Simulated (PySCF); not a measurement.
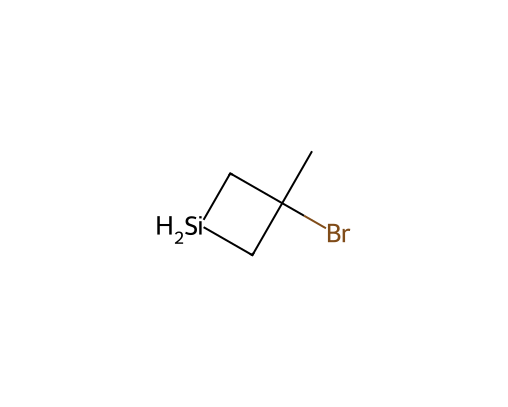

Computed geometry: GFN2-xTB optimisation. No frequency run is at hand to confirm it as a minimum. Method: CAM-B3LYP/def2-SVPD, gas phase (PySCF 2.14.0). Excitations: vertical, linear response.

> Give the dipole moment at this level.

2.58 D.

> What is the brightest of the 8 lowest singlets?

7.50 eV.

> What is the mean static polarisability?

94.9 bohr³.

> What is the HOMO energy (Kohn–Sham orbital)?

−8.92 eV.

The geometry is semi-empirical. Around Br, Si such bond lengths and angles can be off by a tenth of an ångström or more and by several degrees, and values that hang on the shape move with them.

The TDDFT CAM-B3LYP/def2-SVPD run behind this (15 atoms in its input) needed 80 s on one thread of Arm Neoverse N1, with a peak memory of 0.99 GiB. The host was shared with other jobs.
